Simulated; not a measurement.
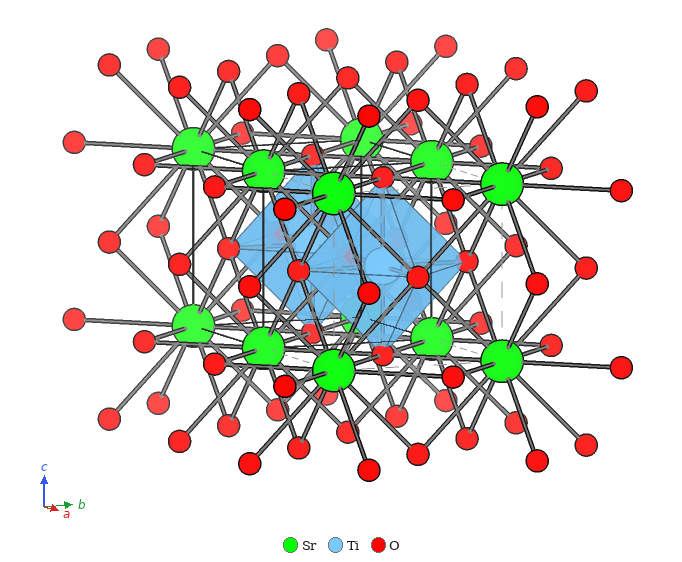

The image is a polyhedral drawing of a crystal, viewed slightly off an axis. One unit cell is drawn solid; the view covers 2×1×1 cells. Some neighbours outside the box are added.

SrTiO3, a = 3.91 Å, b = 3.91 Å, c = 3.83 Å, α = 90.00°, β = 90.00°, γ = 90.00°.

Electronic-structure method: DFT, r2SCAN with spin-orbit coupling, plane waves, PAW. Parameters: cutoff 500 eV, a 6×6×6 sampling of the Brillouin zone, no moments seeded, so the run stays non-magnetic, spinor wavefunctions.

**Predict the gap.**

A semiconductor at this level, with a gap of 2.26 eV, indirect; the smallest direct gap is 2.60 eV.

**State the hydrostatic pressure.**

The computed pressure is 4.1 GPa (compressed: it would expand). The stress isn't hydrostatic: its largest component is 7.9 GPa.

The structure comes from a structure type filled with these elements by a generator (whether the compound takes this form wasn't checked). The cell was then strained or its atoms displaced on purpose. It was the input of a calculation with the program.

At this level of theory the cell isn't at rest (compressed, at 4 GPa), so its distances can differ from those at equilibrium, the more so the softer the solid.

Time and hardware: the run behind this (5 atoms in its input) took 10 s of wall time on one NVIDIA H100 GPU, with 2 threads of AMD EPYC 7R13 (Zen 3). The host was shared, so the time is rough. The program was a development build.
